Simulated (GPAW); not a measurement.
**PtSeS (1T multilayer): G0W0 on several meshes in GPAW**

How does the mesh move the gap of PtSeS (1T multilayer)?

Main program and level: GPAW 26.7.0; LDA and many-body steps on it, plane waves.

### Step 1. The starting structure

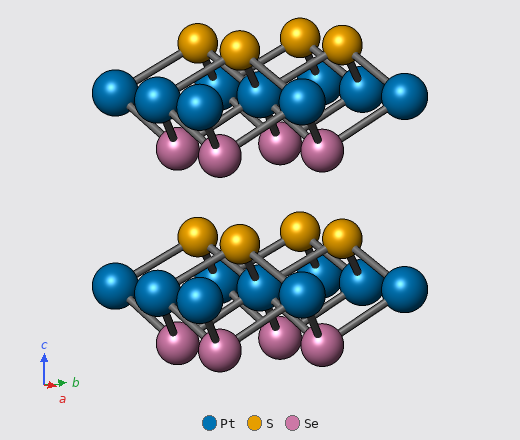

The cell as given, from the side, with the c axis up (platinum blue, sulfur orange, selenium pink). 2×2×1 cells are drawn. Some periodic images of atoms are drawn too.

The cell holds 6 atoms: 2 Pt, 2 S and 2 Se. Its edges and angles: a = 3.617 Å, b = 3.617 Å, c = 19.200 Å, α = 90.0°, β = 90.0°, γ = 120.0°. It derives from PtSeS. Vacuum lies along c.

Structure file:

```xyz
6
Lattice="3.6170 0.0000 0.0000 -1.8085 3.1324 0.0000 0.0000 0.0000 19.2000" Properties=species:S:1:pos:R:3
Pt    0.0000    0.0000    7.2916
S     0.0000    2.0883    8.4570
Se    1.8085    1.0441    5.9709
Pt    0.0000    0.0000   11.9960
S     0.0000    2.0883   13.1757
Se    1.8085    1.0441   10.7078
```

The structure was relaxed with LDA. The runs that relaxed it are not among those shown. Spin-orbit coupling is left out unless a step names it.

### Step 2. Empty states on the mesh, 9×9×1 mesh, 363 bands

This step: GPAW 26.7.0; DFT, LDA, plane waves, PAW.

The sums over transitions need many empty states on a uniform mesh; this step solves for them.

File run.py:

```python
import json
import numpy as np
from gpaw.mpi import world
from gpaw import GPAW

calc = GPAW('gs.gpw').fixed_density(kpts={'size': (9, 9, 1), 'gamma': True},
    parallel={'domain': 1, 'band': 1},
    txt='nscf.txt')
calc.diagonalize_full_hamiltonian(nbands=363)
calc.write('full.gpw', mode='all')
res = {}
kpts = calc.get_ibz_k_points()
res['kpts'] = kpts
res['eigenvalues'] = [calc.get_eigenvalues(kpt=k) for k in range(len(kpts))]
res['n_electrons'] = calc.get_number_of_electrons()

if world.rank == 0:
    with open('result.json', 'w') as f:
        json.dump(res, f, default=lambda x: x.tolist())
```

Launch:

```sh
$ mpirun -n 8 gpaw python run.py
```

Numbers of over 12 decimals in the logs are rounded to 6 here.

Output:

```text
Diagonalizing LCAO Hamiltonian
Converting LCAO to pw mode
convergence criteria:
- Maximum integral of absolute [eigenst]ate change: 4e-08 eV^2 / valence electron
maximum number of iterations: 100

SCF iterations
|iter     |     time |      energy | eigst |  dens |
|iter:   1|  |             | +0.54 |       |
|iter:   2|  |             | -0.50 |       |
|iter:   3|  |             | -1.09 |       |
[...]
|iter:  22|  |             | -6.89 |       |
|iter:  23|  |             | -6.96 |       |
|iter:  24|  |             | -7.53c|       |
SCF steps: 24
  __  _  _
 | _ |_)|_||  |
 |__||  | ||/\| - 26.7.0

Input parameters:
  mode=PW(ecut=450.000000),
  convergence={'density': 1e-06, 'bands': -3},
  gpts=array([18, 18, 96]),
  kpts=MonkhorstPack(size=(9, 9, 1), gamma=True),
  maxiter=100,
  nbands=37,
  occupations=Occupations(name='fermi-dirac', width=0.001, fixmagmom=False),
  parallel={'domain': 1, 'band': 1},
  xc=XC(name='LDA')
Matrix size: 4711x4711
# Writing to full.gpw (mode='all')
  [... matrices ...]

timing:  # [seconds]
  Total: 374.230  # ━━━━━━━━━━━━━━━━━━━━━━━━━━━━━━━━━━━━━━━━━━━━━━━━━━━━━━━━━
```

The job ended after 6.8 min (8 MPI ranks of Arm Neoverse V1, shared host; peak memory 13 GiB; 43 min of CPU time).

This step gave:

```
gap                                                           : 0.2711 eV
k of the valence top                                          : 0.1111, 0, 0
k of the conduction bottom                                    : 0.3333, 0.3333, 0
least direct gap                                              : 0.8343 eV
k points computed                                             : 12
lowest point of the top converged band, above the valence top : 71.8672 eV
```

On this mesh the gap is 0.271 eV.

### Step 3. 9×9×1

Now the one-shot GW correction: screening in the RPA, then the self-energy of the levels asked for.

This step: G0W0 on LDA, plane waves, PAW.

File run.py:

```python
import json
import numpy as np
from gpaw.mpi import world
from gpaw.response.g0w0 import G0W0

gw = G0W0('full.gpw',
    filename='gw',
    kpts=[0, 1, 2, 6],
    bands=(26, 30),
    ecut=48,
    nbands=164,
    truncation='2D',
    integrate_gamma='sphere',
    q0_correction=True,
    frequencies={'type': 'nonlinear', 'domega0': 0.15, 'omega2': 15.0},
    eta=0.1,
    nblocksmax=True)
gw.calculate()
res = {mode: {k: v for k, v in r.items() if k != 'sigma_eskwn'}
       for mode, r in gw.all_results.items()}

if world.rank == 0:
    with open('result.json', 'w') as f:
        json.dump(res, f, default=lambda x: x.tolist())
```

Launch:

```sh
$ mpirun -n 8 gpaw python run.py
```

Output:

```text
Using integrator: PointIntegrator
NonLinearFrequencyDescriptor(from 0.000 to 95.411 eV, 176 points)
Nonperiodic BCs:  [False False  True]
Using integrator: PointIntegrator
NonLinearFrequencyDescriptor(from 0.000 to 95.411 eV, 176 points)
Nonperiodic BCs:  [False False  True]
Applying analytical 2D correction to W:
    Evaluating Gamma point contribution to W on a 23x23x1 grid
  ___  _ _ _
 |   || | | |
 | | || | | |
 |__ ||_____|
 |___|

BZ k-points: Symmetries present (total): 6

  [... matrices ...]
81 k-points: 9 x 9 x 1 Monkhorst-Pack grid
12 k-points in the irreducible part of the Brillouin zone
       k-points in crystal coordinates                weights
   0:     0.00000000    0.00000000    0.00000000          1/81
   1:     0.11111111    0.00000000    0.00000000          6/81
   2:     0.22222222   -0.11111111    0.00000000          6/81
   3:     0.22222222    0.00000000    0.00000000          6/81
   4:     0.33333333   -0.11111111    0.00000000         12/81
   5:     0.33333333    0.00000000    0.00000000          6/81
   6:     0.33333333    0.33333333    0.00000000          2/81
   7:     0.44444444   -0.22222222    0.00000000          6/81
   8:     0.44444444   -0.11111111    0.00000000         12/81
   9:     0.44444444    0.00000000    0.00000000          6/81
          ...
  11:     0.44444444    0.44444444    0.00000000          6/81

Distributing spins, k-points and bands (1 x 4 x 4) over 1 process
Number of blocks: 8

Quasi particle states:
k-points (IBZ indices): [0, 1, 2, 6]
Band range: (26, 30)
  [... matrices ...]
Computational parameters:
Plane wave cut-off: 48 eV
Number of bands: 164
Coulomb cutoff: 2D
Broadening: 0.1 eV

fxc modes: GW
Kernel: RPA
Using full-frequency real axis integration
Summing all q:

Calculating screened Coulomb potential
2D Coulomb truncation
NonLinearFrequencyDescriptor(from 0.000 to 95.411 eV, 176 points)
Removing empty qpoint cache files...

Calculating chi0 body with:
    Ground state adapter containing:
    Number of spins: 1
    Number of kpoints: 81
    Number of irreducible kpoints: 12
    Number of completely occupied states: 28
    Number of partially occupied states: 28
    Occupied states memory: 13.2890625 M / cpu

    Linear response parametrization:
    q_c: [0.0, 0.0, 0.0]
    Number of frequency points: 176
    Planewave cutoff: 48.0
    Number of bands: 164
    Number of planewaves: 153
    Broadening (eta): 0.1
    comm.size: 8
    kncomm.size: 1
    blockcomm.size: 8

    Memory estimate of potentially large arrays:
        chi0_wGG: 7.858246 M / cpu
Integrating chi0 body.

Symmetries of q_c:
    Direct symmetries (Uq -> q): 6
    Indirect symmetries (TUq -> q): 6
In total 12 allowed symmetries.

  [... matrices ...]
12 groups of equivalent kpoints. 85.185185% reduction.

Integral kind: spectral function
Integrating chi0 head and wings.

Symmetries of q_c:
    Direct symmetries (Uq -> q): 6
    Indirect symmetries (TUq -> q): 6
In total 12 allowed symmetries.

  [... matrices ...]
12 groups of equivalent kpoints. 85.185185% reduction.

Integral kind: spectral function wings

Calculating chi0 body with:
    Ground state adapter containing:
    Number of spins: 1
    Number of kpoints: 81
    Number of irreducible kpoints: 12
    Number of completely occupied states: 28
    Number of partially occupied states: 28
    Occupied states memory: 13.2890625 M / cpu

[... the further q-points ...]

Results:
f:      Occupation numbers
eps:     KS-eigenvalues [eV]
vxc:     KS vxc [eV]
exx:     Exact exchange [eV]
sigma:   Self-energies [eV]
dsigma:  Self-energy derivatives
Z:       Renormalization factors
qp:      QP-energies [eV]

k-point 0 (0): (0.000, 0.000, 0.000)                GW
band       f     eps     vxc     exx   sigma  dsigma       Z      qp
                                                                   GW
  26   1.000   0.593 -16.697 -18.126   1.863  -0.403   0.713   0.903
  27   1.000   1.347 -16.513 -17.185   1.212  -0.389   0.720   1.736
  28   0.000   3.394 -20.781 -17.137  -1.995  -0.192   0.839   4.776
  29   0.000   3.394 -20.781 -17.137  -1.995  -0.192   0.839   4.776

k-point 1 (1): (0.111, 0.000, 0.000)                GW
band       f     eps     vxc     exx   sigma  dsigma       Z      qp
                                                                   GW
  26   1.000   0.703 -18.207 -20.395   2.581  -0.423   0.703   0.979
  27   1.000   1.609 -17.993 -18.808   1.420  -0.380   0.725   2.048
[...]
k-point 2 (2): (0.222, -0.111, 0.000)                GW
band       f     eps     vxc     exx   sigma  dsigma       Z      qp
                                                                   GW
[...]
k-point 3 (6): (0.333, 0.333, 0.000)                GW
band       f     eps     vxc     exx   sigma  dsigma       Z      qp
                                                                   GW
[...]
27   1.000   0.108 -21.444 -24.751   3.769  -0.444   0.693   0.427
  28   0.000   1.880 -20.490 -16.934  -2.052  -0.389   0.720   2.964
  29   0.000   2.409 -21.111 -17.338  -2.156  -0.389   0.720   3.573
```

Elapsed: 8.5 min, on 8 MPI ranks; peak memory 4.4 GiB; 56 min of CPU time.

This step gave:

* G0W0 gap on the mesh: 0.9163 eV
* least direct G0W0 gap on the computed points: 1.444 eV
* Z at the valence top: 0.7246
* Z at the conduction bottom: 0.7201
* starting gap on the mesh: 0.2711 eV
* k of the valence top: 0.1111, 0, 0
* k of the conduction bottom: 0.3333, 0.3333, 0

The gap on the mesh goes from 0.27 eV to 0.92 eV, a correction of +0.65 eV.

### Step 4. Empty states on the mesh, 6×6×1 mesh, 174 bands

This step: DFT, LDA, plane waves, PAW.

File run.py:

```python
import json
import numpy as np
from gpaw.mpi import world
from gpaw import GPAW

calc = GPAW('gs.gpw').fixed_density(kpts={'size': (6, 6, 1), 'gamma': True},
    nbands=203,
    convergence={'bands': 174},
    update_fermi_level=True,
    txt='nscf.txt')
calc.write('full.gpw', mode='all')
res = {}
kpts = calc.get_ibz_k_points()
res['kpts'] = kpts
res['eigenvalues'] = [calc.get_eigenvalues(kpt=k) for k in range(len(kpts))]
res['n_electrons'] = calc.get_number_of_electrons()

if world.rank == 0:
    with open('result.json', 'w') as f:
        json.dump(res, f, default=lambda x: x.tolist())
```

Launch:

```sh
$ mpirun -n 8 gpaw python run.py
```

Output:

```text
Diagonalizing LCAO Hamiltonian
Converting LCAO to pw mode
convergence criteria:
- Maximum integral of absolute [eigenst]ate change: 4e-08 eV^2 / valence electron
maximum number of iterations: 100

SCF iterations
|iter     |     time |      energy | eigst |  dens |
|iter:   1|  |             | +3.84 |       |
|iter:   2|  |             | +2.63 |       |
|iter:   3|  |             | +1.52 |       |
[...]
|iter:  16|  |             | -6.83 |       |
|iter:  17|  |             | -7.09 |       |
|iter:  18|  |             | -7.51c|       |
SCF steps: 18
  __  _  _
 | _ |_)|_||  |
 |__||  | ||/\| - 26.7.0

Input parameters:
  mode=PW(ecut=450.000000),
  convergence={'bands': 174},
  gpts=array([18, 18, 96]),
  kpts=MonkhorstPack(size=(6, 6, 1), gamma=True),
  maxiter=100,
  nbands=203,
  occupations=Occupations(name='fermi-dirac', width=0.001, fixmagmom=False),
  parallel={},
  xc=XC(name='LDA')
# Writing to full.gpw (mode='all')
  [... matrices ...]

timing:  # [seconds]
  Total: 0.112  # ━━━━━━━━━━━━━━━━━━━━━━━━━━━━━━━━━━━━━━━━━━━━━━━━━━━━━━━━━━━
```

It took 74 s on 8 MPI ranks; peak memory 1.7 GiB.

Numbers from this step:

- gap: 0.5335 eV
- k of the valence top: 0, 0, 0
- k of the conduction bottom: 0.3333, 0.3333, 0
- least direct gap: 1.260 eV
- k points computed: 7
- lowest point of the top converged band, above the valence top: 41.74 eV

On this mesh the gap is 0.534 eV.

### Step 5. 6×6×1

This step: G0W0 on LDA, plane waves, PAW.

File run.py:

```python
import json
import numpy as np
from gpaw.mpi import world
from gpaw.response.g0w0 import G0W0

gw = G0W0('full.gpw',
    filename='gw',
    kpts=[0, 1, 4],
    bands=(26, 30),
    ecut=48,
    nbands=164,
    truncation='2D',
    integrate_gamma='sphere',
    q0_correction=True,
    frequencies={'type': 'nonlinear', 'domega0': 0.15, 'omega2': 15.0},
    eta=0.1,
    nblocksmax=True)
gw.calculate()
res = {mode: {k: v for k, v in r.items() if k != 'sigma_eskwn'}
       for mode, r in gw.all_results.items()}

if world.rank == 0:
    with open('result.json', 'w') as f:
        json.dump(res, f, default=lambda x: x.tolist())
```

Launch:

```sh
$ mpirun -n 8 gpaw python run.py
```

Output:

```text
Using integrator: PointIntegrator
NonLinearFrequencyDescriptor(from 0.000 to 95.411 eV, 176 points)
Nonperiodic BCs:  [False False  True]
Using integrator: PointIntegrator
NonLinearFrequencyDescriptor(from 0.000 to 95.411 eV, 176 points)
Nonperiodic BCs:  [False False  True]
Applying analytical 2D correction to W:
    Evaluating Gamma point contribution to W on a 33x33x1 grid
  ___  _ _ _
 |   || | | |
 | | || | | |
 |__ ||_____|
 |___|

BZ k-points: Symmetries present (total): 6

  [... matrices ...]
36 k-points: 6 x 6 x 1 Monkhorst-Pack grid + [1/12,1/12,0.000000]
7 k-points in the irreducible part of the Brillouin zone
       k-points in crystal coordinates                weights
   0:     0.00000000    0.00000000    0.00000000          1/36
   1:     0.16666667    0.00000000    0.00000000          6/36
   2:     0.33333333   -0.16666667    0.00000000          6/36
   3:     0.33333333    0.00000000    0.00000000          6/36
   4:     0.33333333    0.33333333    0.00000000          2/36
   5:     0.50000000    0.33333333    0.00000000         12/36
   6:     0.50000000    0.50000000    0.00000000          3/36

Distributing spins, k-points and bands (1 x 3 x 4) over 1 process
Number of blocks: 8

Quasi particle states:
k-points (IBZ indices): [0, 1, 4]
Band range: (26, 30)
  [... matrices ...]
Computational parameters:
Plane wave cut-off: 48 eV
Number of bands: 164
Coulomb cutoff: 2D
Broadening: 0.1 eV

fxc modes: GW
Kernel: RPA
Using full-frequency real axis integration
Summing all q:

Calculating screened Coulomb potential
2D Coulomb truncation
NonLinearFrequencyDescriptor(from 0.000 to 95.411 eV, 176 points)
Removing empty qpoint cache files...

Calculating chi0 body with:
    Ground state adapter containing:
    Number of spins: 1
    Number of kpoints: 36
[...]
comm.size: 8
    kncomm.size: 1
    blockcomm.size: 8

    Memory estimate of potentially large arrays:
        chi0_wGG: 7.858246 M / cpu
Integrating chi0 body.

Symmetries of q_c:
    Direct symmetries (Uq -> q): 6
    Indirect symmetries (TUq -> q): 6
In total 12 allowed symmetries.

  [... matrices ...]
7 groups of equivalent kpoints. 80.555556% reduction.

Integral kind: spectral function
Integrating chi0 head and wings.

Symmetries of q_c:
    Direct symmetries (Uq -> q): 6
    Indirect symmetries (TUq -> q): 6
In total 12 allowed symmetries.

  [... matrices ...]
7 groups of equivalent kpoints. 80.555556% reduction.

Integral kind: spectral function wings

Calculating chi0 body with:
    Ground state adapter containing:
    Number of spins: 1
    Number of kpoints: 36
    Number of irreducible kpoints: 7
    Number of completely occupied states: 28
    Number of partially occupied states: 28
[... the further q-points ...]

Results:
f:      Occupation numbers
eps:     KS-eigenvalues [eV]
vxc:     KS vxc [eV]
exx:     Exact exchange [eV]
sigma:   Self-energies [eV]
dsigma:  Self-energy derivatives
Z:       Renormalization factors
qp:      QP-energies [eV]

k-point 0 (0): (0.000, 0.000, 0.000)                GW
band       f     eps     vxc     exx   sigma  dsigma       Z      qp
                                                                   GW
  26   1.000   0.593 -16.697 -18.122   1.856  -0.381   0.724   0.905
  27   1.000   1.347 -16.513 -16.960   1.059  -0.365   0.732   1.795
  28   0.000   3.394 -20.781 -17.215  -1.945  -0.194   0.838   4.751
[...]
k-point 1 (1): (0.167, 0.000, 0.000)                GW
band       f     eps     vxc     exx   sigma  dsigma       Z      qp
                                                                   GW
[...]
k-point 2 (4): (0.333, 0.333, 0.000)                GW
band       f     eps     vxc     exx   sigma  dsigma       Z      qp
                                                                   GW
[...]
28   0.000   1.880 -20.490 -16.938  -2.054  -0.368   0.731   2.975
  29   0.000   2.409 -21.111 -17.355  -2.140  -0.369   0.731   3.590
```

It took 99 s on 8 MPI ranks; peak memory 3.3 GiB; 12 min of CPU time.

Numbers from this step:

* G0W0 gap on the points computed: 1.180 eV
* least direct G0W0 gap on the computed points: 1.860 eV
* Z at the valence top: 0.7324
* Z at the conduction bottom: 0.7313
* starting gap on the mesh: 0.5335 eV
* k of the valence top: 0, 0, 0
* k of the conduction bottom: 0.3333, 0.3333, 0

Against G0W0 in GPAW (9×9×1 mesh, 164 bands, screening to 48 eV, full frequency, Hilbert transform), the gap moves by +0.264 eV.

### Step 6. Side by side

Times are wall times on 8 MPI ranks of Arm Neoverse V1, shared host, good to a factor of about two.

```tsv
run	mesh	bands	screening cutoff (eV)	DFT gap (eV)	gap on the mesh (eV)	direct (eV)	time
9×9×1	9×9×1	164	48	0.271	0.916	1.444	8.5 min
6×6×1	6×6×1	164	48	0.534	1.180	1.860	99 s
```

### Step 7. Results

```yaml
9x9x1: 0.916 eV
6x6x1: 1.180 eV
known_limits: not at the basis limit; no spin polarisation; d states lean on the start; no spin-orbit coupling
```

In words: 6×6×1: +0.264 eV against 9×9×1, +0.262 eV of it in the start. Bands and cutoff are finite, so the gap is not at the basis limit. The miss can reach some tenths of an eV and take either sign; the mesh is an error of its own. These stock PAW sets were not made for GW; the filled d or f shell of Se lies in the frozen core, which bears on start and correction. The runs have no spin polarisation. For a closed low-spin shell that is the natural state; where a d or f shell is open it is a constraint, and the gap is then not the crystal's own. With d states at the gap, one-shot GW leans hard on its start. The many-body steps are scalar-relativistic: spin-orbit coupling is not in them.

[Paths, hosts, dates, memory and timing lines, banners, echoed tables and standing remarks are left out of the program output.]

[Logs are printed without paths, hosts, clocks, repeated set-up lines and the standing remarks that a program may print on its own settings, such as how far it seeks lower states.]

[Runs of the session that timed out or met a known fault of the program may be left out.]

[Hosts, paths, dates, database ids (printed as entryN), source tags and the programs' standing remarks are cut or masked in the printed files.]
